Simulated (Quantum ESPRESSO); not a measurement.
# GaN/Ga(1-x)Al(x)N (10-10) interfaces, on the lattice of GaN, stepped through the share x of Al, part 9 of 10

Aim: how the results for GaN/Ga(1-x)Al(x)N (10-10) interfaces, on the lattice of GaN change with the share x of Al.

Quantum ESPRESSO 7.5; plane-wave DFT, LDA, GBRV ultrasoft pseudopotentials.

So far. Step 11 (Variable-cell relaxation, 0.5):  The last row is no step: it is a fresh SCF in the final cell with a new plane-wave basis, +3 meV from the row before. Step 15 (Relaxing cell and ions, 0.75):  The last row is no step: it is a fresh SCF in the final cell with a new plane-wave basis, +3 meV from the row before.

## (19) Variable-cell relaxation, 1

System of this step: Ga(1-x)Al(x)N, x = 4/4, ordered (10-10) cell. Symmetry: P6_3mc, No. 186, hexagonal system. Conventional cell: a = 3.154 Å, b = 3.154 Å, c = 5.142 Å, α = 90.00°, β = 90.00°, γ = 120.00°. Nearest to Al lie 4 N at 1.93 to 1.94 Å. Nearest to N lie 4 Al at 1.93 to 1.94 Å. Farther neighbours and most contacts between anions are not listed.

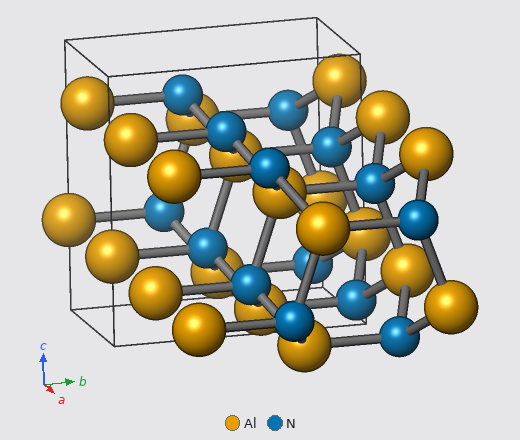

The cell of this step (aluminium orange, nitrogen blue). 3×1×1 cells are drawn. Some periodic images of atoms are drawn too.

m3.relax.in reads:

```
&control
  prefix = 'm3.relax'
  outdir = './out'
  pseudo_dir = './pseudo'
  nstep = 70
  forc_conv_thr = 0.0004
  calculation = 'vc-relax'
/
&system
  ibrav = 0
  nat = 8
  ntyp = 2
  ecutwfc = 48
  ecutrho = 240
  occupations = 'smearing'
  smearing = 'fd'
  degauss = 0.002
/
&electrons
  conv_thr = 1e-09
  mixing_beta = 0.4
  electron_maxstep = 120
/
&ions
/
&cell
  cell_dofree = 'z'
  press_conv_thr = 0.4
/
ATOMIC_SPECIES
  Al  26.9815  al_lda_v1.uspp.F.UPF
  N   14.0070  n_lda_v1.2.uspp.F.UPF
CELL_PARAMETERS angstrom
  3.15391494600000 0.00000000000000 0.00000000000000
  0.00000000000000 5.14194925300000 0.00000000000000
  0.00000000000000 0.00000000000000 5.46271074000000
ATOMIC_POSITIONS crystal
  Al  0.500000000000 0.500000000000 0.166666666700
  N   0.500000000000 0.877000000000 0.166666666700
  Al  0.000000000000 0.000000000000 0.333333333300
  N   0.000000000000 0.377000000000 0.333333333300
  Al  0.000000000000 0.500000000000 0.666666666700
  N   0.000000000000 0.877000000000 0.666666666700
  Al  0.500000000000 0.000000000000 0.833333333300
  N   0.500000000000 0.377000000000 0.833333333300
K_POINTS automatic
  5 3 3 0 0 0
```

Started as:

```sh
$ OMP_NUM_THREADS=1 mpirun -n 4 pw.x -nk 2 -in m3.relax.in > m3.relax.out
```

Output:

```text
[banner, memory and clock lines left out]
Program PWSCF v.7.5 starts
[...]
Message from routine setup:
[...]
number of electrons       =        32.00
     number of Kohn-Sham states=           20
     kinetic-energy cutoff     =      48.0000  Ry
     charge density cutoff     =     240.0000  Ry
[...]
number of k points=    15  Fermi-Dirac smearing, width (Ry)=  0.0020
[...]
Dense  grid:    37573 G-vectors     FFT dimensions: (  30,  48,  54)
[...]
Starting wfcs are   32 randomized atomic wfcs
[...]
estimated scf accuracy    <       2.38785120 Ry
[...]
estimated scf accuracy    <       0.07606608 Ry
[...]
estimated scf accuracy    <       0.02524159 Ry
[...]
estimated scf accuracy    <       0.00785156 Ry
[...]
estimated scf accuracy    <       0.00050566 Ry
[...]
estimated scf accuracy    <       0.00004990 Ry
[...]
estimated scf accuracy    <       0.00013126 Ry
[...]
estimated scf accuracy    <       0.00000810 Ry
[...]
estimated scf accuracy    <       0.00000048 Ry
[...]
estimated scf accuracy    <       0.00000012 Ry
[...]
estimated scf accuracy    <       0.00000007 Ry
[...]
estimated scf accuracy    <          4.5E-09 Ry
[...]
estimated scf accuracy    <          4.4E-09 Ry
[...]
the Fermi energy is     8.6040 ev
!    total energy              =    -108.06980382 Ry
     estimated scf accuracy    <          8.3E-10 Ry
     smearing contrib. (-TS)   =       0.00000000 Ry
     internal energy E=F+TS    =    -108.06980382 Ry
[...]
one-electron contribution =      -6.91471715 Ry
     hartree contribution      =      22.97348364 Ry
     xc contribution           =     -38.80419822 Ry
     ewald contribution        =     -85.32437209 Ry
     convergence has been achieved in  14 iterations
[...]
Total force =     0.010501     Total SCF correction =     0.000002
[...]
estimated scf accuracy    <       0.00076227 Ry
[...]
estimated scf accuracy    <       0.00013235 Ry
[...]
estimated scf accuracy    <       0.00001699 Ry
[...]
estimated scf accuracy    <       0.00000080 Ry
[...]
estimated scf accuracy    <       0.00000006 Ry
[...]
estimated scf accuracy    <          5.4E-09 Ry
[...]
estimated scf accuracy    <          2.7E-09 Ry
[...]
the Fermi energy is     8.9198 ev
!    total energy              =    -108.07742334 Ry
     estimated scf accuracy    <          2.4E-11 Ry
     smearing contrib. (-TS)   =       0.00000000 Ry
     internal energy E=F+TS    =    -108.07742334 Ry
[...]
one-electron contribution =      -6.00244678 Ry
     hartree contribution      =      22.80360649 Ry
     xc contribution           =     -38.92516894 Ry
     ewald contribution        =     -85.95341411 Ry
     convergence has been achieved in   8 iterations
[...]
Total force =     0.020815     Total SCF correction =     0.000009
[...]
estimated scf accuracy    <       0.00016666 Ry
[...]
estimated scf accuracy    <       0.00003192 Ry
[...]
estimated scf accuracy    <       0.00000493 Ry
[...]
estimated scf accuracy    <       0.00000019 Ry
[...]
estimated scf accuracy    <       0.00000002 Ry
[...]
estimated scf accuracy    <          1.6E-09 Ry
[...]
estimated scf accuracy    <          6.1E-10 Ry
[...]
the Fermi energy is     9.0775 ev
!    total energy              =    -108.07881935 Ry
     estimated scf accuracy    <          7.0E-12 Ry
     smearing contrib. (-TS)   =       0.00000000 Ry
     internal energy E=F+TS    =    -108.07881935 Ry
[...]
one-electron contribution =      -5.51263077 Ry
     hartree contribution      =      22.71151188 Ry
     xc contribution           =     -38.98740521 Ry
     ewald contribution        =     -86.29029526 Ry
     convergence has been achieved in   8 iterations
[...]
Total force =     0.019649     Total SCF correction =     0.000006
[...]
estimated scf accuracy    <       0.00007829 Ry
[...]
estimated scf accuracy    <       0.00001695 Ry
[...]
estimated scf accuracy    <       0.00000078 Ry
[...]
estimated scf accuracy    <       0.00000042 Ry
[...]
estimated scf accuracy    <       0.00000001 Ry
[...]
estimated scf accuracy    <          1.1E-09 Ry
[...]
estimated scf accuracy    <          1.7E-10 Ry
[...]
the Fermi energy is     9.1075 ev
!    total energy              =    -108.07914880 Ry
     estimated scf accuracy    <          6.0E-12 Ry
     smearing contrib. (-TS)   =       0.00000000 Ry
     internal energy E=F+TS    =    -108.07914880 Ry
[...]
one-electron contribution =      -5.39644526 Ry
     hartree contribution      =      22.68614508 Ry
     xc contribution           =     -38.99894891 Ry
     ewald contribution        =     -86.36989971 Ry
     convergence has been achieved in   8 iterations
[...]
Total force =     0.008408     Total SCF correction =     0.000003
[...]
estimated scf accuracy    <       0.00003394 Ry
[...]
estimated scf accuracy    <       0.00000737 Ry
[...]
estimated scf accuracy    <       0.00000027 Ry
[...]
estimated scf accuracy    <       0.00000013 Ry
[...]
estimated scf accuracy    <          3.3E-10 Ry
[...]
estimated scf accuracy    <          1.5E-10 Ry
[...]
the Fermi energy is     9.1085 ev
!    total energy              =    -108.07921840 Ry
     estimated scf accuracy    <          6.0E-12 Ry
     smearing contrib. (-TS)   =       0.00000000 Ry
     internal energy E=F+TS    =    -108.07921840 Ry
[...]
one-electron contribution =      -5.37914452 Ry
     hartree contribution      =      22.68042843 Ry
     xc contribution           =     -38.99902932 Ry
     ewald contribution        =     -86.38147300 Ry
     convergence has been achieved in   7 iterations
[...]
Total force =     0.002244     Total SCF correction =     0.000006
[...]
estimated scf accuracy    <       0.00000101 Ry
[...]
estimated scf accuracy    <       0.00000019 Ry
[...]
estimated scf accuracy    <          5.4E-09 Ry
[...]
estimated scf accuracy    <          6.5E-10 Ry
[...]
estimated scf accuracy    <          1.0E-11 Ry
[...]
the Fermi energy is     9.1072 ev
!    total energy              =    -108.07922357 Ry
     estimated scf accuracy    <          7.8E-12 Ry
     smearing contrib. (-TS)   =       0.00000000 Ry
     internal energy E=F+TS    =    -108.07922357 Ry
[...]
one-electron contribution =      -5.38184465 Ry
     hartree contribution      =      22.68061933 Ry
     xc contribution           =     -38.99844255 Ry
     ewald contribution        =     -86.37955570 Ry
     convergence has been achieved in   6 iterations
[...]
Total force =     0.002008     Total SCF correction =     0.000007
[...]
estimated scf accuracy    <       0.00000097 Ry
[...]
estimated scf accuracy    <       0.00000019 Ry
[...]
estimated scf accuracy    <          6.8E-09 Ry
[...]
estimated scf accuracy    <          1.2E-09 Ry
[...]
estimated scf accuracy    <          1.3E-11 Ry
[...]
the Fermi energy is     9.1066 ev
!    total energy              =    -108.07922837 Ry
     estimated scf accuracy    <          5.5E-12 Ry
     smearing contrib. (-TS)   =       0.00000000 Ry
     internal energy E=F+TS    =    -108.07922837 Ry
[...]
one-electron contribution =      -5.38298023 Ry
     hartree contribution      =      22.68059610 Ry
     xc contribution           =     -38.99813383 Ry
     ewald contribution        =     -86.37871041 Ry
     convergence has been achieved in   6 iterations
[...]
Total force =     0.001833     Total SCF correction =     0.000006
[...]
estimated scf accuracy    <       0.00000170 Ry
[...]
estimated scf accuracy    <       0.00000035 Ry
[...]
estimated scf accuracy    <       0.00000001 Ry
[...]
estimated scf accuracy    <          2.7E-09 Ry
[...]
estimated scf accuracy    <          2.5E-11 Ry
[...]
the Fermi energy is     9.1065 ev
!    total energy              =    -108.07923585 Ry
     estimated scf accuracy    <          1.0E-12 Ry
     smearing contrib. (-TS)   =       0.00000000 Ry
     internal energy E=F+TS    =    -108.07923585 Ry
[...]
one-electron contribution =      -5.38278546 Ry
     hartree contribution      =      22.68034173 Ry
     xc contribution           =     -38.99802894 Ry
     ewald contribution        =     -86.37876318 Ry
     convergence has been achieved in   6 iterations
[...]
Total force =     0.001588     Total SCF correction =     0.000001
[...]
estimated scf accuracy    <       0.00000320 Ry
[...]
estimated scf accuracy    <       0.00000067 Ry
[...]
estimated scf accuracy    <       0.00000003 Ry
[...]
estimated scf accuracy    <          3.5E-09 Ry
[...]
estimated scf accuracy    <          3.6E-11 Ry
[...]
the Fermi energy is     9.1070 ev
!    total energy              =    -108.07924488 Ry
     estimated scf accuracy    <          3.4E-12 Ry
     smearing contrib. (-TS)   =       0.00000000 Ry
     internal energy E=F+TS    =    -108.07924488 Ry
[...]
one-electron contribution =      -5.38089309 Ry
     hartree contribution      =      22.67980282 Ry
     xc contribution           =     -38.99819509 Ry
     ewald contribution        =     -86.37995952 Ry
     convergence has been achieved in   6 iterations
[...]
Total force =     0.001192     Total SCF correction =     0.000003
[...]
estimated scf accuracy    <       0.00000211 Ry
[...]
estimated scf accuracy    <       0.00000044 Ry
[...]
estimated scf accuracy    <       0.00000002 Ry
[...]
estimated scf accuracy    <          1.4E-09 Ry
[...]
estimated scf accuracy    <          2.4E-11 Ry
[...]
the Fermi energy is     9.1079 ev
!    total energy              =    -108.07924564 Ry
     estimated scf accuracy    <          1.9E-12 Ry
     smearing contrib. (-TS)   =       0.00000000 Ry
     internal energy E=F+TS    =    -108.07924564 Ry
[...]
one-electron contribution =      -5.37811464 Ry
     hartree contribution      =      22.67925933 Ry
     xc contribution           =     -38.99859411 Ry
     ewald contribution        =     -86.38179623 Ry
     convergence has been achieved in   6 iterations
[...]
Total force =     0.000687     Total SCF correction =     0.000001
[...]
number of electrons       =        32.00
     number of Kohn-Sham states=           20
     kinetic-energy cutoff     =      48.0000  Ry
     charge density cutoff     =     240.0000  Ry
[...]
number of k points=    15  Fermi-Dirac smearing, width (Ry)=  0.0020
[...]
Dense  grid:    36223 G-vectors     FFT dimensions: (  30,  48,  50)
[...]
Starting wfcs are   32 randomized atomic wfcs
[...]
estimated scf accuracy    <       2.39826587 Ry
[...]
estimated scf accuracy    <       0.06528216 Ry
[...]
estimated scf accuracy    <       0.02367359 Ry
[...]
estimated scf accuracy    <       0.00591364 Ry
[...]
estimated scf accuracy    <       0.00029341 Ry
[...]
estimated scf accuracy    <       0.00012338 Ry
[...]
estimated scf accuracy    <       0.00000495 Ry
[...]
estimated scf accuracy    <       0.00000006 Ry
[...]
estimated scf accuracy    <          1.2E-09 Ry
[...]
estimated scf accuracy    <          6.0E-09 Ry
[...]
estimated scf accuracy    <          4.1E-11 Ry
[...]
the Fermi energy is     9.1079 ev
!    total energy              =    -108.07906541 Ry
     estimated scf accuracy    <          4.7E-12 Ry
     smearing contrib. (-TS)   =       0.00000000 Ry
     internal energy E=F+TS    =    -108.07906541 Ry
[...]
one-electron contribution =      -5.37775180 Ry
     hartree contribution      =      22.67904213 Ry
     xc contribution           =     -38.99855951 Ry
     ewald contribution        =     -86.38179623 Ry
     convergence has been achieved in  12 iterations
[...]
Total force =     0.000677     Total SCF correction =     0.000001
[...]
```

It took 53 s on 4 MPI ranks of Arm Neoverse V1, shared host; peak memory 0.27 GiB.

Step by step:

```
step  energy less that of the first step (eV)  largest force (eV/Å)  volume (Å³)
   1                                   0.0000                0.0955        88.59
   2                                  -0.1037                0.2041        86.65
   3                                  -0.1227                0.1976        85.65
   4                                  -0.1271                0.0925        85.45
   5                                  -0.1281                0.0213        85.43
   6                                  -0.1282                0.0229        85.44
   7                                  -0.1282                0.0218        85.44
   8                                  -0.1283                0.0184        85.44
   9                                  -0.1285                0.0123        85.44
  10                                  -0.1285                0.0063        85.43
  11                                  -0.1260                0.0062        85.43
```

```
     cell as run  before  after  change
           a (Å)   3.154  3.154  +0.0 %
           b (Å)   5.142  5.142  +0.0 %
           c (Å)   5.463  5.268  -3.6 %
volume (Å³/atom)   11.07  10.68  -3.6 %
```

The atoms that moved most (Å, as changes of fractional coordinates times the final cell):

```
atom     dx      dy      dz  length
  N6  0.000  -0.003   0.018   0.019
  N4  0.000  -0.003  -0.018   0.019
  N8  0.000  -0.003  -0.018   0.019
  N2  0.000  -0.003   0.018   0.019
 Al7  0.000   0.003  -0.006   0.006
 Al1  0.000   0.003   0.006   0.006
 Al5  0.000   0.003   0.006   0.006
 Al3  0.000   0.003  -0.006   0.006
```

 The last row is no step: it is a fresh SCF in the final cell with a new plane-wave basis, +2 meV from the row before.

Read from the output:

```
free energy  : -1470.4906 eV
Fermi energy : 9.108 eV
```

## (20) Self-consistent run, 1

m3.bulk.in reads:

```
&control
  prefix = 'm3.bulk'
  outdir = './out'
  pseudo_dir = './pseudo'
  calculation = 'scf'
  tprnfor = .true.
/
&system
  ibrav = 0
  nat = 8
  ntyp = 2
  ecutwfc = 40
  ecutrho = 200
  occupations = 'smearing'
  smearing = 'fd'
  degauss = 0.002
  nbnd = 20
/
&electrons
  conv_thr = 1e-09
  mixing_beta = 0.4
  electron_maxstep = 120
/
ATOMIC_SPECIES
  Al  26.9815  al_lda_v1.uspp.F.UPF
  N   14.0070  n_lda_v1.2.uspp.F.UPF
CELL_PARAMETERS angstrom
  3.15391494600000 0.00000000000000 0.00000000000000
  0.00000000000000 5.14194925300000 0.00000000000000
  0.00000000000000 0.00000000000000 5.26796979000000
ATOMIC_POSITIONS crystal
  Al  0.500000000000 0.500560013800 0.167711455900
  N   0.500000000000 0.876439986300 0.170159938200
  Al  0.000000000000 0.000560013300 0.332288544100
  N   0.000000000000 0.376439986200 0.329840061500
  Al  0.000000000000 0.500560013600 0.667711455900
  N   0.000000000000 0.876439986400 0.670159938700
  Al  0.500000000000 0.000560014100 0.832288544000
  N   0.500000000000 0.376439986400 0.829840061600
K_POINTS automatic
  10 6 6 0 0 0
```

Started as:

```sh
$ OMP_NUM_THREADS=1 mpirun -n 4 pw.x -nk 4 -in m3.bulk.in > m3.bulk.out
```

Output:

```text
[banner, memory and clock lines left out]
Program PWSCF v.7.5 starts
[...]
Message from routine setup:
[...]
number of electrons       =        32.00
     number of Kohn-Sham states=           20
     kinetic-energy cutoff     =      40.0000  Ry
     charge density cutoff     =     200.0000  Ry
[...]
number of k points=   120  Fermi-Dirac smearing, width (Ry)=  0.0020
[...]
Dense  grid:    27509 G-vectors     FFT dimensions: (  27,  45,  45)
[...]
Starting wfcs are   32 randomized atomic wfcs
[...]
estimated scf accuracy    <       2.41811586 Ry
[...]
estimated scf accuracy    <       0.07001798 Ry
[...]
estimated scf accuracy    <       0.02400704 Ry
[...]
estimated scf accuracy    <       0.00622380 Ry
[...]
estimated scf accuracy    <       0.00040095 Ry
[...]
estimated scf accuracy    <       0.00006173 Ry
[...]
estimated scf accuracy    <       0.00001211 Ry
[...]
estimated scf accuracy    <       0.00000003 Ry
[...]
estimated scf accuracy    <       0.00000004 Ry
[...]
estimated scf accuracy    <          9.5E-09 Ry
[...]
estimated scf accuracy    <          1.9E-09 Ry
[...]
the Fermi energy is     9.1068 ev
!    total energy              =    -108.07920637 Ry
     estimated scf accuracy    <          2.2E-10 Ry
     smearing contrib. (-TS)   =       0.00000000 Ry
     internal energy E=F+TS    =    -108.07920637 Ry
[...]
one-electron contribution =      -5.37408126 Ry
     hartree contribution      =      22.67417825 Ry
     xc contribution           =     -38.99750713 Ry
     ewald contribution        =     -86.38179623 Ry
     convergence has been achieved in  12 iterations
[...]
Total force =     0.000629     Total SCF correction =     0.000001
[...]
```

It took 29 s on 4 MPI ranks; peak memory 0.33 GiB; 1.9 min of CPU time.

Numbers from this step:

* free energy: -1470.4925 eV
* Fermi energy: 9.107 eV
* valence top, on the run's zero: 6.613 eV
* conduction bottom, on the run's zero: 10.54 eV
* gap by band count: 3.923 eV

(Continued in part 10 of 10.)

[Logs are printed without paths, hosts, clocks, repeated set-up lines and the standing remarks that a program may print on its own settings, such as how far it seeks lower states.]

[Hosts, paths, dates, database ids (printed as entryN), source tags and the programs' standing remarks are cut or masked in the printed files.]

[Maps of the electrostatic potential energy from the unnamed code leave out the sawtooth potential of an applied field or a dipole correction, so their vacuum need not be flat; planar profiles and work functions include it.]
